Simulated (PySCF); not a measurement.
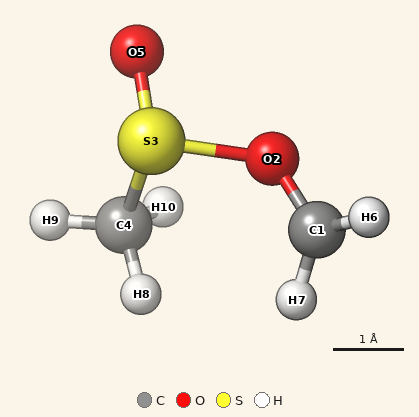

Figure 1. The input geometry (ball-and-stick view, seen at a tilt; atoms are numbered from 1 in the order of the input).

# GW calculation, with input and output: C2H5O2S

System: C2H5O2S, multiplicity 2.
Method: G0W0 (SVWN5)/6-31G*, UKS (PySCF 2.14.0).

The geometry comes from this level: GFN2-xTB.

**Input file (job.py)**
```python
from pyscf import gto, dft
from pyscf.gw.ugw_ac import UGWAC

mol = gto.M(
    atom='''
C   -0.151330   1.129450   1.557980
O    0.761910   0.758720   0.694960
S    0.506880   0.537650  -1.038420
C   -0.342010  -1.095940  -0.864760
O    1.810680   0.229090  -1.562050
H    0.004130   2.040520   2.110850
H   -1.094780   0.607960   1.623990
H   -1.292280  -0.953980  -0.362980
H   -0.502770  -1.491870  -1.861130
H    0.299580  -1.761600  -0.298460
''',
    basis='6-31g*',
    spin=1,
    verbose=3,
    max_memory=1860,
    charge=0,
)

calc0 = dft.UKS(mol)
calc0.xc = 'svwn'
calc0.grids.level = 4
calc0.conv_tol = 1e-10
calc0.kernel()
if not calc0.converged:
    calc0 = calc0.newton().run(calc0.mo_coeff, calc0.mo_occ)

e_final = calc0.e_tot
print(f'total energy: {e_final:.8f} hartree')

nocc = mol.nelec[0]
orbs = list(range(max(0, nocc - 2), min(mol.nao, nocc + 2)))
mygw = UGWAC(calc0)
mygw.orbs = orbs
mygw.kernel()
for s in range(2):
    print('spin', s)
    for p in orbs:
        print('%4d %12.4f %12.4f' % (p + 1, calc0.mo_energy[s][p] * 27.211386, mygw.mo_energy[s][p] * 27.211386))
```

Hardware: 1 thread of Arm Neoverse V1, 24 GiB of memory available, shared host.

Launch command:
```bash
OMP_NUM_THREADS=1 python job.py
```

**Output**
```
WARN: HOMO -0.181137758890753 >= LUMO -0.181137758890753

converged SCF energy = -624.523320785054  <S^2> = 0.75202123  2S+1 = 2.0020202
total energy: -624.52332079 hartree

WARN: GW QP energies may not be sorted from min to max

spin 0
  24      -6.0694      -8.5942
  25      -3.9425      -6.0366
  26      -1.3260       2.2721
  27       0.0248       4.0471
spin 1
  24      -5.9506      -8.2449
  25      -2.8517       0.9435
  26      -1.0125       2.8439
  27       0.0975       3.4826
```

**Key numbers**

- outcome: converged
- total energy: −624.523321 hartree
- basis functions: 84
- ⟨S²⟩: 0.752
- dipole moment: 3.35 D
- wall time: 29 s
- peak memory: 0.34 GiB
